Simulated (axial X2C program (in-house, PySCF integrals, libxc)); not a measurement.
Relativistic diatomic calculation for RfC⁺

System: RfC⁺, single determinant with M_S = 1/2 and |Λ| = 0 (not the lowest found).
Method: PBE0, spin-free X2C-1e, Rf dyall-cv3z, C dyall-v3z (cores contracted) (axial X2C program (in-house, PySCF integrals, libxc)).

**Input**
```
{"zs": [104, 6], "q": 1, "bas": ["dyall-cv3z", "dyall-v3z"], "levels": ["PBE0", "HF", "LDA"], "cc": true, "r0": 2.07, "thr": -1.0, "nmax": 90, "npts": 10, "nst": 2, "ntry": 6}
```

The line is the task of a batch: nuclear charges, charge, bases, the levels to run, a first guess of the distance and further settings. This report covers PBE0 without spin-orbit coupling. The log is that of the reference distance 2.112 Å.

Hardware: 1 thread of AMD EPYC (Zen 3), 24 GiB of memory available, shared host.

The run was one of a batch that the task file lists, launched with:
```bash
python <driver script> task.json out
```

**Log**
```
spin-free X2C-1e  PBE0
basis functions 264  fitting functions 1219  grid points 5078
iter        total energy     max residual
   1     -38561.377411206     6.91e+01
   2     -38563.141829257     6.35e+01
   3     -38564.402530746     5.44e+01
   4     -38565.763808491     3.64e+01
   5     -38566.800852151     7.08e+00
   6     -38566.904714108     5.15e+00
   7     -38566.974716684     1.92e+00
   8     -38566.985546596     2.39e+00
   9     -38567.001154904     1.10e+00
  10     -38567.004202256     5.96e-01
  11     -38567.006809640     1.66e-01
  12     -38567.007443324     2.61e-01
  13     -38567.007787284     1.20e-01
  14     -38567.007970542     5.76e-02
  15     -38567.008116136     9.19e-02
  16     -38567.008213040     9.43e-02
  17     -38567.008297790     5.72e-02
  18     -38567.008337408     3.28e-02
  19     -38567.008360184     3.00e-02
  20     -38567.008377725     1.54e-02
  21     -38567.008391104     1.84e-02
  22     -38567.008402367     1.39e-02
  23     -38567.008411164     9.42e-03
  24     -38567.008416921     1.18e-02
  25     -38567.008419974     7.32e-03
  26     -38567.008421393     5.52e-03
  27     -38567.008421829     2.52e-03
  28     -38567.008421949     1.34e-03
  29     -38567.008421994     9.41e-04
  30     -38567.008422008     8.28e-04
  31     -38567.008422012     4.04e-04
  32     -38567.008422014     1.09e-04
  33     -38567.008422014     9.16e-05
  34     -38567.008422014     2.83e-05
  35     -38567.008422014     1.58e-05
converged
one-electron -52398.72788997  Coulomb 14296.98404514  exact exchange -152.53121193  xc functional -469.08117757  nuclear repulsion 156.34781232
```

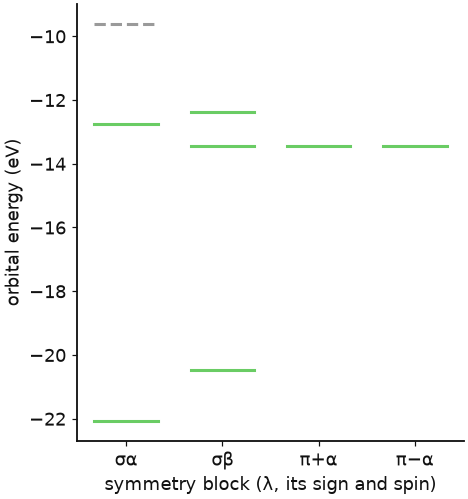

Orbital energies near the frontier at 2.11 Å, filled (solid) and empty (dashed); a label such as π−α means λ = −1 and α spin. The highest filled orbital (σβ; 40 % Rf s, 40 % Rf d) lies at −12.39 eV, the lowest empty one (σα; 43 % Rf d, 33 % C p) at −9.61 eV.

**What the run reported**

```tsv
quantity	value
outcome	not converged in a step after the SCF shown
largest ⟨S²⟩ along the curve	1.78
wall time	12 s
peak memory	0.6 GiB
```

**Diagnosis**

The SCF whose log is shown converged, but a later step did not. The run therefore gave no full result. ⟨S²⟩ reaches 1.78 where a pure state of this multiplicity has 0.75, so the determinant is spin-contaminated.
